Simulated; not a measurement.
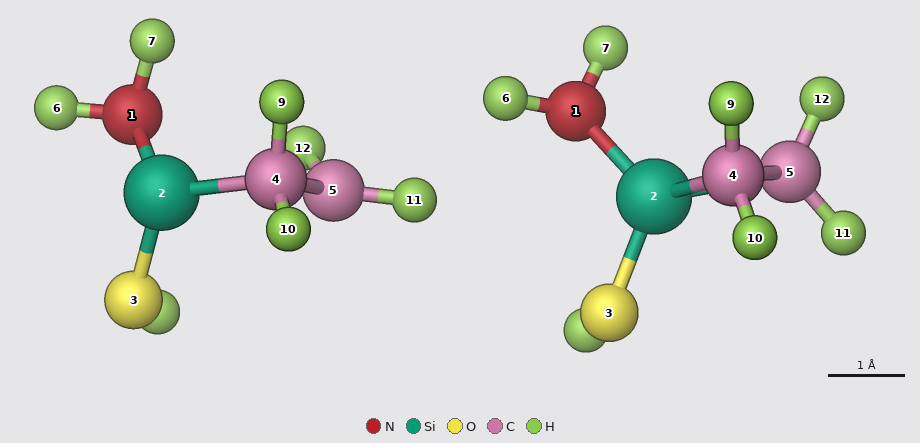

Two geometries of C₂H₇NOSi, drawn at one scale. One is the start of a relaxation, the other its converged end. Style: ball-and-stick. Shown at a tilt.

Computed with an electronic-structure code, RKS B3LYP/def2-SVP. (no spin polarisation; force threshold 0.015 eV/Å; at most 40 steps)

Q: Which geometry has the lower energy?

A: The right one is the relaxed one. The run was meant to prepare an end point of a later path (torsion) calculation, from a guessed geometry; whether the relaxed structure still is that end point isn't judged here. An H atom moves most after the best rigid fit: 1.16 Å. By element the largest moves are H 1.16 Å, Si 0.63 Å, O 0.28 Å, C 0.25 Å, N 0.22 Å. Some distances before and after: C–Si 2.318 → 1.838 Å, C–C 1.500 → 1.600 Å, C–H 1.022 → 1.097 Å, N–Si 1.654 → 1.724 Å. New bonds form: C–Si (2.32 → 1.84 Å). Among the angles between lasting bonds that change: Si–C–C 89.5° → 64.3°, Si–N–H 107.3° → 119.2°, Si–C–H 110.8° → 121.1°. Among other motions, torsion angles change about C–C by about 60°. Over 16 accepted moves (18 points after the start) the energy falls by 3.552 eV. Largest force component: 4.3 eV/Å at the start, 0.0068 eV/Å at the end. The line search rejected the trial steps at points 12, 14 of the run, counted from 0. The run took 59 s on 2 threads of Arm Neoverse V1, on a shared host, peak memory 0.24 GiB.
